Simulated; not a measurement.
Energy and gradient calculation, with input and output: C5H9NO

C5H9NO, computed with B3LYP/6-31G*, RKS.

The geometry comes from this level: PBE0-D4/def2-TZVP. Figures and captions count atoms from 1; the log counts them from 0 in places.

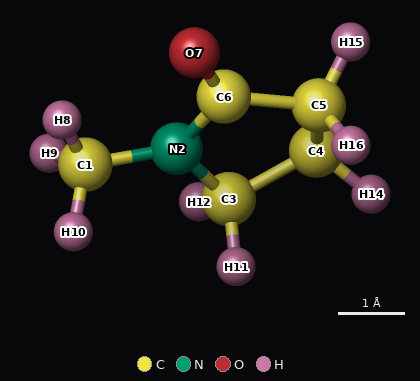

Figure 1. The input geometry (ball-and-stick view, seen at a tilt; atoms are numbered from 1 in the order of the input). Bond lengths as drawn: C–C 1.52 to 1.53 Å, C–H 1.09 to 1.10 Å, C–N 1.36 to 1.44 Å and C–O 1.21 Å.

### The input
```yaml
crystal:
  periodic: [false, false, false]
  atoms:
    - {symbol: C, position_ang: [-0.441180, -1.714950, -1.181340]}
    - {symbol: N, position_ang: [-0.155430, -0.517020, -0.450170]}
    - {symbol: C, position_ang: [0.883280, -0.449300, 0.547320]}
    - {symbol: C, position_ang: [0.944530, 1.040880, 0.890770]}
    - {symbol: C, position_ang: [-0.456630, 1.545550, 0.568860]}
    - {symbol: C, position_ang: [-0.985660, 0.561950, -0.457270]}
    - {symbol: O, position_ang: [-1.975570, 0.686800, -1.144780]}
    - {symbol: H, position_ang: [-1.291970, -1.514500, -1.832080]}
    - {symbol: H, position_ang: [0.416840, -2.016470, -1.789490]}
    - {symbol: H, position_ang: [-0.694990, -2.542020, -0.508100]}
    - {symbol: H, position_ang: [0.625200, -1.062180, 1.423320]}
    - {symbol: H, position_ang: [1.829820, -0.828310, 0.150620]}
    - {symbol: H, position_ang: [1.675140, 1.532150, 0.244480]}
    - {symbol: H, position_ang: [1.245770, 1.212450, 1.924020]}
    - {symbol: H, position_ang: [-0.495200, 2.561620, 0.178100]}
    - {symbol: H, position_ang: [-1.123940, 1.503340, 1.435720]}
basis:
  gaussian: {orbitals: "6-31G*"}
hamiltonian: {xc: {name: B3LYP}}
accuracy: high
output: {forces: true, orbitals: {seedname: orbitals}}
```

Launched with:
```bash
dft run run.yaml --threads 1 --pin off --max-ram 3480MiB --events-out events.jsonl --progress --plain --runs-dir runs
```

### The program's output
```
Functional definition: B3LYP
  name "B3LYP"
  parameter a0 = 0.2
  parameter ax = 0.72
  parameter ac = 0.81
  exchange = (1 - a0 - ax)*slater_x + ax*b88_x + a0*exact_x
  correlation = (1 - ac)*vwn_rpa_c + ac*lyp_c
3018 factors; integrals over basis functions are off by at most 3.3e-9 eV
mean field evaluation 1: about -8860.3090 eV, gradient 6.5e1 eV
mean field evaluation 2: about -8854.8370 eV, gradient 8.5e1 eV
mean field evaluation 4: about -8869.1000 eV, gradient 5.0e0 eV
mean field evaluation 8: about -8869.3797 eV, gradient 8.8e-1 eV
mean field evaluation 16: about -8869.3818 eV, gradient 9.7e-5 eV
mean field -8869.38184533 eV, -325.9437709328 hartree, gradient 8.9e-8 eV, S^2 0.000000; 0 other end points of the search recorded, 0 dependent functions left out
the calculation of the forces begins
reference -8869.38188358 eV, -325.9437723387 hartree; 27, 27 occupied and 96, 96 virtual orbitals, 3018 factors
Total energy: -8869.38188358 eV, -325.9437723387 hartree
Atom 0 at    -0.441180    -1.714950    -1.181340 Å, force    -0.087480    -0.257487    -0.178953 eV/Å
Atom 1 at    -0.155430    -0.517020    -0.450170 Å, force     0.158860    -0.205903    -0.076928 eV/Å
Atom 2 at     0.883280    -0.449300     0.547320 Å, force     0.239288    -0.232817     0.163236 eV/Å
Atom 3 at     0.944530     1.040880     0.890770 Å, force     0.240796     0.194585     0.135950 eV/Å
Atom 4 at    -0.456630     1.545550     0.568860 Å, force    -0.149407     0.247228     0.132491 eV/Å
Atom 5 at    -0.985660     0.561950    -0.457270 Å, force     0.173639     0.171496     0.183175 eV/Å
Atom 6 at    -1.975570     0.686800    -1.144780 Å, force    -0.759639     0.110369    -0.520931 eV/Å
Atom 7 at    -1.291970    -1.514500    -1.832080 Å, force    -0.062988     0.016019    -0.049563 eV/Å
Atom 8 at     0.416840    -2.016470    -1.789490 Å, force     0.090728    -0.053320    -0.067396 eV/Å
Atom 9 at    -0.694990    -2.542020    -0.508100 Å, force    -0.022450    -0.108178     0.058230 eV/Å
Atom 10 at     0.625200    -1.062180     1.423320 Å, force    -0.003891    -0.076472     0.087573 eV/Å
Atom 11 at     1.829820    -0.828310     0.150620 Å, force     0.102510    -0.059838    -0.020544 eV/Å
Atom 12 at     1.675140     1.532150     0.244480 Å, force     0.088240     0.063566    -0.049771 eV/Å
Atom 13 at     1.245770     1.212450     1.924020 Å, force     0.054719     0.030097     0.112233 eV/Å
Atom 14 at    -0.495200     2.561620     0.178100 Å, force    -0.009418     0.126477    -0.020569 eV/Å
Atom 15 at    -1.123940     1.503340     1.435720 Å, force    -0.053507     0.034178     0.111768 eV/Å
Dipole moment:     0.623390    -0.229808     0.393017 e Å
```

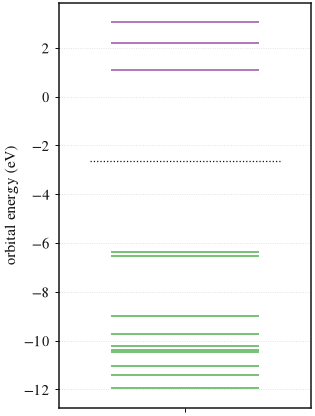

Figure 2. Orbital energies near the frontier; the dotted line parts filled from empty levels, and levels within 0.02 eV of each other stand side by side. Highest filled −6.35 eV, lowest empty 1.09 eV, 7.44 eV apart.

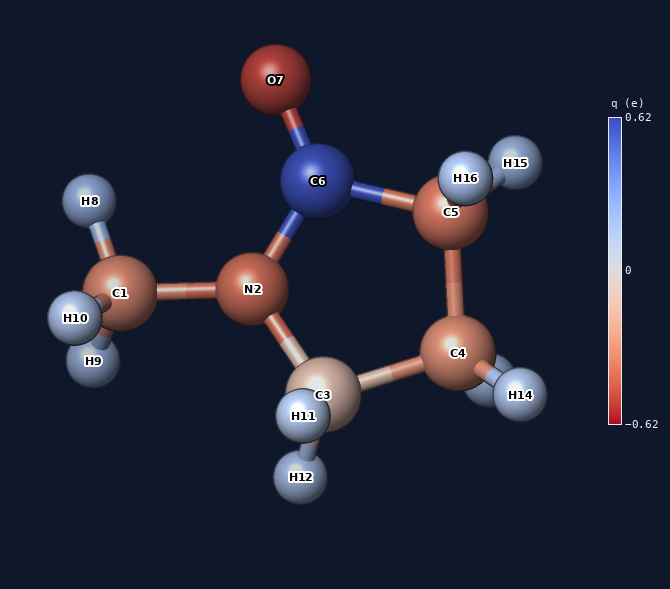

Figure 3. Mulliken charges, as the colour of each atom (ball-and-stick view, seen on its broad side; atoms are numbered from 1 in the order of the input). By element: C −0.37 to +0.59, N −0.40, O −0.52 and H +0.14 to +0.20 e.

### Results in brief

```csv
quantity,value
outcome,converged
total energy,−325.943772 hartree
basis functions,123
largest force,0.928 eV/Å
SCF solution under orbital rotations,stable
HOMO,−6.35 eV
LUMO,1.09 eV
dipole moment,3.71 D
hardware,"1 thread of Arm Neoverse V2, 24 GiB of memory available, shared host"
wall time,26 s
peak memory,0.57 GiB
```
